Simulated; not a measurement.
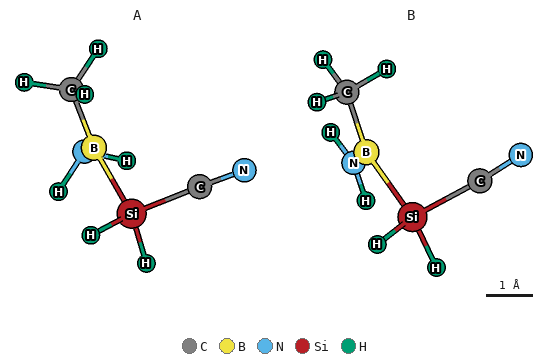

Two geometries of C2H7BN2Si, drawn at one scale. One is the start of a relaxation, the other its converged end. A ball-and-stick model, seen from a free direction.

Method: RKS BLYP-D4/def2-SVP. (no spin polarisation; force threshold 0.02 eV/Å; at most 40 steps)

Which geometry has the lower energy?

Structure B is the relaxed one. The run prepares the start of a later molecular dynamics calculation, from a guessed geometry. After 19 accepted moves (20 points after the start) the energy has fallen by 42.7 kcal/mol. The largest force component goes from 2.9 to 0.016 eV/Å. The line search rejected the trial step at point 10 of the run, counted from 0. An H atom moves most after the best rigid fit: 1.35 Å. By element the largest moves are H 1.35 Å, N 0.34 Å, Si 0.19 Å, C 0.19 Å, B 0.11 Å. Some distances before and after: B–Si 1.908 → 2.043 Å, B–N 1.492 → 1.402 Å, H–N 1.079 → 1.025 Å, C–H 1.166 → 1.112 Å. Among the angles between lasting bonds that change: B–N–H 108.2° → 124.6°, B–N–H 108.3° → 122.5°, H–N–H 103.4° → 112.9°. Among other motions, groups turn about B–C by about 60°.

Run time: the BLYP-D4/def2-SVP relaxation behind this (13 atoms in its input) took 65 s (wall time) on 2 threads of Arm Neoverse N1, with a peak memory of 0.15 GiB. The command was `dft run input.yaml --threads 2 --pin off --max-ram 3072MiB --backend cpu --events-out ev --progress --plain --runs-dir out`. The host was shared, and the program was a development build.
